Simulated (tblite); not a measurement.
**Geometry relaxation of C₂H₁₀O₃Si₃ (part 1 of 2)**

- system: C₂H₁₀O₃Si₃
- method: GFN2-xTB geometry optimisation, gas phase (tblite 0.8.0)

It belongs to a series of runs on one base structure; here: H on C replaced by OCH3.

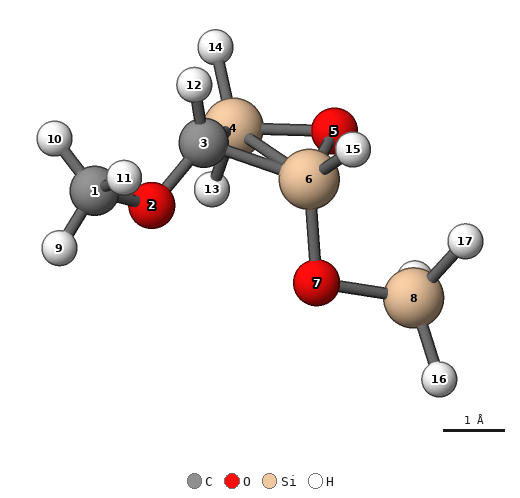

**Figure 1.** The structure as given in the input (ball-and-stick view, seen at a tilt; atoms are numbered from 1 in the order of the input).

## Input
```
{"job": {"kind": "relax", "xc": "GFN2-xTB", "basis": "xTB"}, "charge": 0, "multiplicity": 1}
C     -2.564300    -1.407100    -0.775300
O     -1.433300    -0.646700    -0.855900
C     -1.185600     0.196900     0.205300
Si    -0.487400     1.874000    -0.177500
O      0.830700     1.637100     0.907900
Si     0.548600    -0.054700     0.804000
O      1.576300    -0.747700    -0.405000
Si     3.177500    -0.232900     0.035600
H     -2.585000    -2.031400    -1.704900
H     -3.497000    -0.799000    -0.666600
H     -2.502100    -2.096500     0.100000
H     -1.930400     0.225500     1.025500
H     -0.038900     2.130900    -1.510200
H     -1.286800     3.010300     0.325500
H      0.617600    -0.750000     2.093600
H      4.153200    -1.140300    -0.524200
H      3.235800    -0.308000     1.497800
H      3.362400     1.145800    -0.387500
```

The first line tells a small driver script what to run in tblite; the rest is the geometry in Å.

Machine: 1 CPU thread, shared host.

Launched with:
```bash
OMP_NUM_THREADS=1 python <driver script> task.json out
```

## Log
```
step      E/eV     max force
  0    -731.42995    3.300
  1    -731.86084    2.194
  2    -732.06154    1.279
  3    -732.12438    0.804
  4    -732.24806    0.698
  5    -732.29944    0.599
  6    -732.37454    0.639
  7    -732.41801    0.557
  8    -732.46522    0.558
  9    -732.50297    0.625
 10    -732.53882    0.535
 11    -732.57103    0.475
 12    -732.59526    0.405
 13    -732.61004    0.355
 14    -732.62074    0.323
 15    -732.63123    0.257
 16    -732.64310    0.296
 17    -732.65323    0.305
 18    -732.66097    0.187
 19    -732.66710    0.191
 20    -732.67345    0.248
 21    -732.68142    0.278
 22    -732.68999    0.215
 23    -732.69844    0.214
 24    -732.70649    0.189
 25    -732.71347    0.179
 26    -732.71911    0.145
 27    -732.72345    0.121
 28    -732.72687    0.128
 29    -732.73001    0.148
 30    -732.73289    0.126
 31    -732.73562    0.125
 32    -732.73843    0.131
 33    -732.74114    0.152
 34    -732.74360    0.131
 35    -732.74595    0.113
 36    -732.74836    0.127
 37    -732.75097    0.135
 38    -732.75416    0.142
 39    -732.75805    0.164
 40    -732.76197    0.196
 41    -732.76598    0.173
 42    -732.76938    0.146
 43    -732.77233    0.156
 44    -732.77466    0.152
 45    -732.77787    0.173
 46    -732.78095    0.153
 47    -732.78461    0.139
 48    -732.78896    0.192
 49    -732.79472    0.218
 50    -732.80111    0.220
 51    -732.80641    0.218
 52    -732.80343    0.413
 53    -732.81229    0.175
 54    -732.81460    0.152
 55    -732.82261    0.148
 56    -732.82447    0.152
 57    -732.82966    0.157
 58    -732.83355    0.146
 59    -732.83922    0.169
 60    -732.84333    0.152
 61    -732.84642    0.144
 62    -732.84891    0.121
 63    -732.85174    0.157
 64    -732.85515    0.238
 65    -732.85949    0.195
 66    -732.86586    0.188
 67    -732.86884    0.176
 68    -732.87413    0.157
 69    -732.87964    0.172
 70    -732.88698    0.254
 71    -732.89457    0.267
 72    -732.90199    0.257
 73    -732.90853    0.226
 74    -732.91132    0.392
 75    -732.91921    0.163
 76    -732.92260    0.110
 77    -732.92549    0.103
 78    -732.92694    0.096
 79    -732.92958    0.115
 80    -732.93294    0.122
 81    -732.93582    0.143
 82    -732.93831    0.144
 83    -732.94062    0.114
 84    -732.94296    0.114
 85    -732.94482    0.100
 86    -732.94655    0.102
 87    -732.94847    0.118
 88    -732.95135    0.102
 89    -732.95412    0.158
 90    -732.95657    0.132
 91    -732.95814    0.075
 92    -732.95903    0.063
 93    -732.95974    0.065
 94    -732.96142    0.074
 95    -732.96243    0.054
 96    -732.96295    0.041
 97    -732.96323    0.042
 98    -732.96356    0.044
 99    -732.96402    0.054
100    -732.96451    0.055
101    -732.96487    0.037
102    -732.96512    0.037
103    -732.96536    0.035
104    -732.96568    0.045
105    -732.96606    0.053
106    -732.96644    0.049
107    -732.96682    0.050
108    -732.96725    0.057
109    -732.96772    0.053
110    -732.96811    0.047
111    -732.96840    0.040
112    -732.96865    0.041
113    -732.96898    0.055
114    -732.96946    0.056
115    -732.97014    0.079
116    -732.97096    0.084
117    -732.97176    0.061
118    -732.97241    0.060
119    -732.97291    0.056
120    -732.97334    0.055
121    -732.97375    0.049
122    -732.97410    0.063
123    -732.97435    0.036
124    -732.97450    0.028
125    -732.97461    0.028
126    -732.97483    0.031
127    -732.97501    0.033
128    -732.97519    0.032
129    -732.97538    0.039
130    -732.97562    0.038
131    -732.97587    0.032
132    -732.97603    0.020
133    -732.97610    0.019
134    -732.97615    0.017
135    -732.97621    0.021
136    -732.97631    0.027
137    -732.97643    0.025
138    -732.97651    0.015
139    -732.97656    0.015
140    -732.97661    0.016
141    -732.97670    0.022
142    -732.97685    0.029
143    -732.97703    0.029
144    -732.97719    0.030
145    -732.97730    0.024
146    -732.97739    0.022
147    -732.97745    0.018
148    -732.97749    0.015
149    -732.97752    0.013
150    -732.97755    0.016
151    -732.97759    0.018
152    -732.97763    0.014
153    -732.97765    0.009
```

## Trajectory as extended XYZ (Å, eV, eV/Å), 12 of the 154 frames kept, from step=0 to step=153
```
18
Properties=species:S:1:pos:R:3:forces:R:3 step=0 energy=-731.42995
C    -2.5643   -1.4071   -0.7753   -0.9510  -1.1990  -0.0110
O    -1.4333   -0.6467   -0.8559   -0.2070  -0.1450  -1.6210
C    -1.1856    0.1969    0.2053   -0.2260   0.2130   1.2080
Si   -0.4874    1.8740   -0.1775    0.0840   2.5780   0.5070
O     0.8307    1.6371    0.9079   -1.3740  -1.5710  -1.0570
Si    0.5486   -0.0547    0.8040    2.4880  -1.0440  -0.1070
O     1.5763   -0.7477   -0.4050    0.4510   1.7880   2.7370
Si    3.1775   -0.2329    0.0356   -1.2770  -0.3320  -0.2340
H    -2.5850   -2.0314   -1.7049   -0.2200   0.5390   0.6990
H    -3.4970   -0.7990   -0.6666    0.4520  -0.3250  -0.2120
H    -2.5021   -2.0965    0.1000   -0.1940   0.1720  -0.2880
H    -1.9304    0.2255    1.0255    0.1150  -0.3400  -0.5950
H    -0.0389    2.1309   -1.5102    0.2460  -0.0540  -0.4480
H    -1.2868    3.0103    0.3255    0.2770  -0.2200   0.0210
H     0.6176   -0.7500    2.0936    0.3290   0.2230  -0.1250
H     4.1532   -1.1403   -0.5242   -0.1300  -0.2410  -0.2770
H     3.2358   -0.3080    1.4978    0.1350  -0.0350  -0.0770
H     3.3624    1.1458   -0.3875    0.0050  -0.0100  -0.1190
18
Properties=species:S:1:pos:R:3:forces:R:3 step=14 energy=-732.62074
C    -2.6605   -1.4533   -0.8311    0.0260  -0.0480   0.0330
O    -1.5979   -0.5726   -1.0864    0.0050  -0.0740  -0.0780
C    -1.1685    0.1490    0.0561   -0.1760   0.1560  -0.1000
Si   -0.5329    1.9610   -0.1673    0.0080   0.1380   0.0370
O     0.6551    1.5626    0.9218   -0.0440   0.0030  -0.0470
Si    0.5386   -0.0968    0.9044    0.0030  -0.0830  -0.0350
O     1.7355   -0.6914    0.0083   -0.0350   0.0150  -0.0690
Si    3.2953   -0.2131    0.1139   -0.0360  -0.0820  -0.0830
H    -2.7680   -2.1095   -1.6970    0.0540   0.1080   0.0330
H    -3.6054   -0.9112   -0.6697    0.0940  -0.0010  -0.0160
H    -2.4511   -2.0579    0.0580   -0.0310  -0.1170  -0.0050
H    -1.9599    0.1154    0.8106    0.0180   0.0510   0.1180
H    -0.0226    2.2009   -1.5101    0.0280   0.0200   0.0340
H    -1.2121    3.1024    0.4330   -0.0560  -0.0940  -0.0350
H     0.7589   -0.6049    2.2377   -0.2020   0.0060   0.2520
H     3.9392   -1.2360   -0.6875    0.0910  -0.1140  -0.0680
H     3.6109   -0.2616    1.5363    0.2130   0.0310   0.0300
H     3.4368    1.1233   -0.4428    0.0430   0.0850  -0.0010
18
Properties=species:S:1:pos:R:3:forces:R:3 step=28 energy=-732.72687
C    -2.6419   -1.4856   -0.8426    0.0100  -0.0200  -0.0270
O    -1.6070   -0.5755   -1.1078    0.0260   0.0230   0.0670
C    -1.1910    0.1817    0.0205    0.0610  -0.0490   0.0690
Si   -0.5561    1.9926   -0.1725   -0.0230   0.0030   0.0280
O     0.6071    1.5994    0.9381    0.0110   0.0300   0.0520
Si    0.4895   -0.0564    0.9778   -0.0930  -0.0730  -0.0330
O     1.7935   -0.6733    0.2575   -0.0760   0.0280   0.0060
Si    3.3676   -0.2609    0.0699   -0.0560  -0.0040   0.0420
H    -2.7789   -2.0746   -1.7471    0.0370  -0.0340  -0.0470
H    -3.5879   -0.9750   -0.6154    0.0500   0.0830   0.0390
H    -2.4034   -2.1549   -0.0073    0.0880   0.0050  -0.0120
H    -1.9980    0.1815    0.7671    0.0560  -0.0220  -0.0040
H     0.0457    2.3020   -1.4525    0.0280   0.0480  -0.1150
H    -1.3416    3.0511    0.4367   -0.0670   0.0500  -0.0160
H     0.4381   -0.5076    2.3576    0.0250   0.0030   0.0080
H     3.8687   -1.3312   -0.7832   -0.0580  -0.0130  -0.0670
H     3.9887   -0.2850    1.3910    0.0230  -0.0220   0.0760
H     3.4981    1.0780   -0.4997   -0.0410  -0.0370  -0.0650
18
Properties=species:S:1:pos:R:3:forces:R:3 step=42 energy=-732.76938
C    -2.5124   -1.4907   -0.8566   -0.0270  -0.0300  -0.0280
O    -1.4942   -0.5640   -1.1081    0.0360  -0.0730   0.0080
C    -1.1521    0.1983    0.0341   -0.0950   0.1070  -0.0280
Si   -0.5772    2.0228   -0.1575    0.0900   0.0810  -0.0230
O     0.5449    1.6691    1.0155   -0.0070  -0.0450   0.0100
Si    0.4491    0.0020    1.0833    0.0060   0.0530   0.0610
O     1.7473   -0.6593    0.4081    0.0130  -0.0060  -0.0330
Si    3.3047   -0.3345    0.0379    0.0210   0.0210  -0.0170
H    -2.7034   -2.0099   -1.7923   -0.0030  -0.0650  -0.0440
H    -3.4280   -0.9781   -0.5326   -0.0510  -0.0310  -0.0090
H    -2.2311   -2.2144   -0.0806    0.0660  -0.0060  -0.0370
H    -2.0007    0.1967    0.7280   -0.0730  -0.0170   0.0720
H     0.0494    2.3766   -1.4203    0.0570  -0.0290   0.0000
H    -1.4788    3.0495    0.3424    0.0130   0.0100   0.0760
H     0.3537   -0.4566    2.4588    0.0290   0.0660  -0.0020
H     3.6507   -1.4221   -0.8766   -0.0440   0.0150   0.0550
H     4.0547   -0.3587    1.2970   -0.0190  -0.0360  -0.0490
H     3.4146    0.9797   -0.5922   -0.0120  -0.0140  -0.0120
18
Properties=species:S:1:pos:R:3:forces:R:3 step=56 energy=-732.82447
C    -2.2574   -1.5705   -0.9128    0.0700   0.0700   0.0060
O    -1.3438   -0.5186   -1.0715    0.0170   0.0610   0.0000
C    -1.1735    0.2847    0.0845   -0.0010  -0.0190   0.1010
Si   -0.5777    2.1081   -0.1133    0.0440   0.0410   0.0150
O     0.4607    1.8115    1.1419   -0.0080   0.0470   0.0100
Si    0.3511    0.1573    1.2717    0.0080  -0.0800  -0.0510
O     1.6294   -0.5599    0.6201    0.0220  -0.0590   0.0440
Si    3.1029   -0.4496   -0.0625   -0.0120  -0.0550  -0.0400
H    -2.4609   -1.9539   -1.9139   -0.0020  -0.0290   0.0890
H    -3.1869   -1.1971   -0.4583   -0.0100  -0.1320  -0.0750
H    -1.8528   -2.3741   -0.2816   -0.0050   0.0500  -0.0140
H    -2.1053    0.2756    0.6670   -0.0150  -0.0040   0.0170
H     0.1920    2.4303   -1.3004   -0.0390   0.0170  -0.0600
H    -1.5411    3.0997    0.3394    0.0150   0.0700  -0.0240
H     0.3095   -0.1773    2.6796   -0.0680  -0.0310   0.0120
H     3.1392   -1.6157   -0.9414   -0.0040   0.0080  -0.0330
H     4.0838   -0.5613    1.0185   -0.0320   0.0360   0.0160
H     3.2221    0.8172   -0.7783    0.0200   0.0090  -0.0120
18
Properties=species:S:1:pos:R:3:forces:R:3 step=70 energy=-732.88698
C    -1.9900   -1.5877   -0.9337   -0.0050   0.0100   0.0840
O    -1.3391   -0.3487   -1.0481   -0.1160  -0.0680   0.1320
C    -1.2447    0.3843    0.1672   -0.0410   0.0380   0.0220
Si   -0.5783    2.1848   -0.0535   -0.0140  -0.0280   0.0130
O     0.4785    1.8488    1.1783   -0.0030   0.0840   0.0570
Si    0.2732    0.2086    1.3619    0.0120  -0.0300  -0.0960
O     1.5490   -0.5776    0.7825   -0.0340  -0.0240  -0.0310
Si    2.8912   -0.5628   -0.1423    0.0250   0.0710  -0.0470
H    -2.0860   -1.9954   -1.9419    0.0770   0.0530   0.0750
H    -2.9957   -1.4684   -0.5023    0.0680   0.0100  -0.0140
H    -1.4250   -2.2893   -0.3027    0.0050   0.0710  -0.0330
H    -2.1974    0.3346    0.7264    0.0980  -0.0090  -0.2340
H     0.1465    2.4062   -1.2918    0.0250  -0.0140  -0.0560
H    -1.4191    3.3066    0.3384   -0.0110  -0.0570   0.0750
H     0.1431   -0.1100    2.7701   -0.0040  -0.0130  -0.0410
H     2.7532   -1.7221   -1.0173   -0.0430  -0.0500   0.0080
H     3.9876   -0.6746    0.8115    0.0620  -0.0660   0.0850
H     3.0442    0.6688   -0.9146   -0.1030   0.0220   0.0010
```

Timing: the GFN2-xTB geometry optimisation behind this (18 atoms in its input) needed 2.6 s of wall time on one thread of Intel Xeon Platinum 8259CL, with a peak memory of 0.18 GiB. The machine was shared with other jobs.
